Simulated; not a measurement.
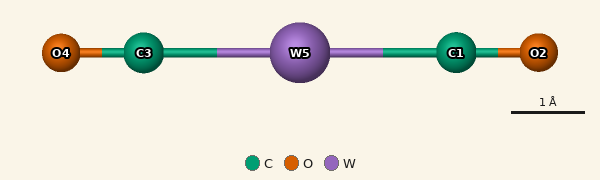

**Figure 1.** The starting structure (ball-and-stick view, seen at a tilt; atoms are numbered from 1 in the order of the input). Sticks mark near contacts.

**Geometry relaxation, with input and output: C₂O₂W (charge +2)**

The run: geometry relaxation of C₂O₂W, charge +2. Method and program: RKS PBE0-D4/def2-TZVPP.

Figures and captions count atoms from 1; the log counts them from 0 in places.

### Input
```yaml
crystal:
  periodic: [false, false, false]
  atoms:
    - { symbol: C, position_ang: [-4.0e-08, -5.6e-07, -2.15420961] }
    - { symbol: O, position_ang: [2.0e-08, 3.7e-07, -3.28998387] }
    - { symbol: C, position_ang: [4.0e-08, 5.6e-07, 2.15420961] }
    - { symbol: O, position_ang: [-2.0e-08, -3.7e-07, 3.28998387] }
    - { symbol: W, position_ang: [0.0, 0.0, 0.0] }
total_charge: 2
basis:
  gaussian: { orbitals: def2-TZVPP }
hamiltonian:
  xc: pbe0
  dispersion: d4
relax:
  f_tol: 0.002
  max_steps: 150
```

Hardware: 4 threads of AMD EPYC (Zen 5), 32 GiB of memory available, shared host.

Run as:
```bash
dft run input.yaml --threads 4 --pin off --max-ram 10240MiB --backend cpu --events-out ev --progress --plain --runs-dir out
```

### What the program printed
```
The last accepted step is kept in [file] (removed where the run ends without a failure and the disk answers)
Engine: dft, x86_64-unknown-linux-gnu
Functional definition: PBE0
  parameter a = 0.25
  parameter kappa = 0.804
  parameter beta = 0.06672455060314922
  exchange = (1 - a)*pbe_x(kappa = kappa, mu = beta*pi^2/3) + a*exact_x
  correlation = pbe_c(beta = beta)
1062 factors; their error is unknown
mean field evaluation 1: about -7914.3102 eV, gradient 1.5e2 eV
mean field evaluation 2: about -7070.1122 eV, gradient 4.6e2 eV
mean field evaluation 4: about -7961.5390 eV, gradient 1.9e1 eV
mean field evaluation 8: about -7962.3465 eV, gradient 2.7e-2 eV
mean field evaluation 16: about -7962.3750 eV, gradient 8.0e-5 eV
mean field evaluation 32: about -7961.9315 eV, gradient 7.7e0 eV
mean field -7962.74611477 eV, -292.6255223746 hartree, gradient 1.7e-5 eV, S^2 0.000000; 6 other end points of the search recorded, 0 dependent functions left out
the calculation of the forces begins
reference -7962.74613986 eV, -292.6255232968 hartree; 20, 20 occupied and 160, 160 virtual orbitals, 1062 factors
relax step   1: F+E_penalty+E_count = -7962.81727635 eV  Δ(F+E_penalty+E_count) = +0.000e0 eV  max|allowed force component| = 2.840e0 eV/Å  Δτ_max = 0.0000 Å  (184 SCF iters, accepted)
these checks for a lower state are left out or cut short: starts, cluster_reference, orbital_swaps, neighbouring_geometries, increment
1062 factors; their error is unknown
mean field -7962.81160098 eV, -292.6279289485 hartree, gradient 1.2e-5 eV, S^2 0.000000; 0 other end points of the search recorded, 0 dependent functions left out
the calculation of the forces begins
reference -7962.81162596 eV, -292.6279298666 hartree; 20, 20 occupied and 160, 160 virtual orbitals, 1062 factors
relax step   2: F+E_penalty+E_count = -7962.88296430 eV  Δ(F+E_penalty+E_count) = -6.569e-2 eV  max|allowed force component| = 1.201e-1 eV/Å  Δτ_max = 0.0260 Å  (48 SCF iters, accepted)
these checks for a lower state are left out or cut short: starts, cluster_reference, orbital_swaps, neighbouring_geometries, increment
1062 factors; their error is unknown
mean field evaluation 64: about -7962.8122 eV, gradient 2.5e-5 eV
mean field -7962.81217225 eV, -292.6279499422 hartree, gradient 2.5e-5 eV, S^2 0.000000; 0 other end points of the search recorded, 0 dependent functions left out
the calculation of the forces begins
reference -7962.81219725 eV, -292.6279508609 hartree; 20, 20 occupied and 160, 160 virtual orbitals, 1062 factors
relax step   3: F+E_penalty+E_count = -7962.88344107 eV  Δ(F+E_penalty+E_count) = -4.768e-4 eV  max|allowed force component| = 5.206e-3 eV/Å  Δτ_max = 0.0065 Å  (49 SCF iters, accepted)
these checks for a lower state are left out or cut short: starts, cluster_reference, orbital_swaps, neighbouring_geometries, increment
1062 factors; their error is unknown
mean field -7962.81216976 eV, -292.6279498507 hartree, gradient 2.1e-5 eV, S^2 0.000000; 0 other end points of the search recorded, 0 dependent functions left out
the calculation of the forces begins
reference -7962.81219476 eV, -292.6279507694 hartree; 20, 20 occupied and 160, 160 virtual orbitals, 1062 factors
relax step   4: F+E_penalty+E_count = -7962.88344168 eV  Δ(F+E_penalty+E_count) = -6.110e-7 eV  max|allowed force component| = 2.716e-5 eV/Å  Δτ_max = 0.0002 Å  (55 SCF iters, accepted)
1062 factors; their error is unknown
mean field evaluation 96: about -7962.5492 eV, gradient 1.6e0 eV
```

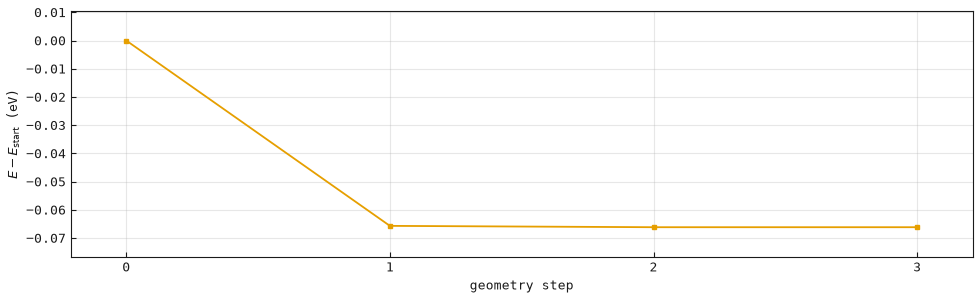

**Figure 2.** Progress of the relaxation, step by step (the first geometry is step 0 here and step 1 in the log).

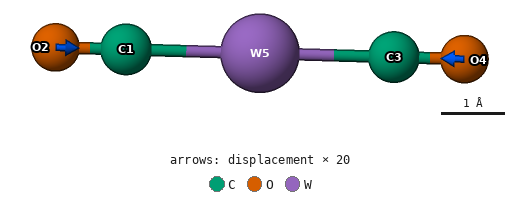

**Figure 3.** The starting structure with the displacements as blue arrows, magnified 20 times (ball-and-stick view, seen at a tilt). The two geometries are laid on each other by the best rigid fit. After 3 geometry steps the energy has fallen by 0.066 eV. Largest force component: 2.8 eV/Å at the start, under 0.0001 eV/Å at the end. The largest moves after the best rigid fit, 0.020 Å, are those of O2 and O4. By element the largest moves are O 0.020 Å, C 0.003 Å. W stays in place. Among the contacts that change: C1–O2 1.136 → 1.113 Å. (Atoms are counted from 1 in the order of the input.)

```
mean field -7962.81216976 eV, -292.6279498507 hartree, gradient 3.1e-5 eV, S^2 0.000000; 8 other end points of the search recorded, 0 dependent functions left out
the calculation of the forces begins
reference -7962.81219476 eV, -292.6279507694 hartree; 20, 20 occupied and 160, 160 virtual orbitals, 1062 factors
Total energy: -7962.88346667 eV, -292.6305699640 hartree
Atom 0 at     0.000001    -0.000001    -2.157186 Å, force     0.000000     0.000000     0.000027 eV/Å
Atom 1 at    -0.000000     0.000000    -3.270241 Å, force    -0.000001    -0.000001    -0.000019 eV/Å
Atom 2 at    -0.000001     0.000001     2.157186 Å, force    -0.000000    -0.000000    -0.000027 eV/Å
Atom 3 at     0.000000    -0.000000     3.270241 Å, force     0.000001     0.000001     0.000019 eV/Å
Atom 4 at    -0.000000    -0.000000     0.000000 Å, force    -0.000000    -0.000000     0.000000 eV/Å
Dipole moment:    -0.000000    -0.000000     0.000000 e Å
```

### Trajectory as extended XYZ (Å, eV, eV/Å), 4 frames, from step=1 to step=4
```
5
Properties=species:S:1:pos:R:3:forces:R:3 step=1 energy=-7962.81728
C     0.0000    0.0000   -2.1542    0.0000   0.0000  -2.8097
O     0.0000    0.0000   -3.2900    0.0000   0.0000   2.8403
C     0.0000    0.0000    2.1542    0.0000   0.0000   2.8097
O     0.0000    0.0000    3.2900    0.0000   0.0000  -2.8403
W     0.0000    0.0000    0.0000    0.0000   0.0000   0.0000
5
Properties=species:S:1:pos:R:3:forces:R:3 step=2 energy=-7962.88296
C     0.0000    0.0000   -2.1517    0.0000   0.0000   0.0500
O     0.0000    0.0000   -3.2639    0.0000   0.0000  -0.1201
C     0.0000    0.0000    2.1517    0.0000   0.0000  -0.0500
O     0.0000    0.0000    3.2639    0.0000   0.0000   0.1201
W     0.0000    0.0000    0.0000    0.0000   0.0000   0.0000
5
Properties=species:S:1:pos:R:3:forces:R:3 step=3 energy=-7962.88344
C     0.0000    0.0000   -2.1574    0.0000   0.0000  -0.0029
O     0.0000    0.0000   -3.2705    0.0000   0.0000   0.0052
C     0.0000    0.0000    2.1574    0.0000   0.0000   0.0029
O     0.0000    0.0000    3.2705    0.0000   0.0000  -0.0052
W     0.0000    0.0000    0.0000    0.0000   0.0000   0.0000
5
Properties=species:S:1:pos:R:3:forces:R:3 step=4 energy=-7962.88344
C     0.0000    0.0000   -2.1572    0.0000   0.0000   0.0000
O     0.0000    0.0000   -3.2702    0.0000   0.0000   0.0000
C     0.0000    0.0000    2.1572    0.0000   0.0000   0.0000
O     0.0000    0.0000    3.2702    0.0000   0.0000   0.0000
W     0.0000    0.0000    0.0000    0.0000   0.0000   0.0000
```

### Results in brief

- outcome: converged
- total energy: −7962.8835 eV
- mean-field energy: −7962.8122 eV
- SCF solution under orbital rotations: stable
- largest force (length of the vector) at the end: under 0.001 eV/Å
- wall time: 6.3 s (CPU time 23 s)
- peak memory: 0.42 GiB
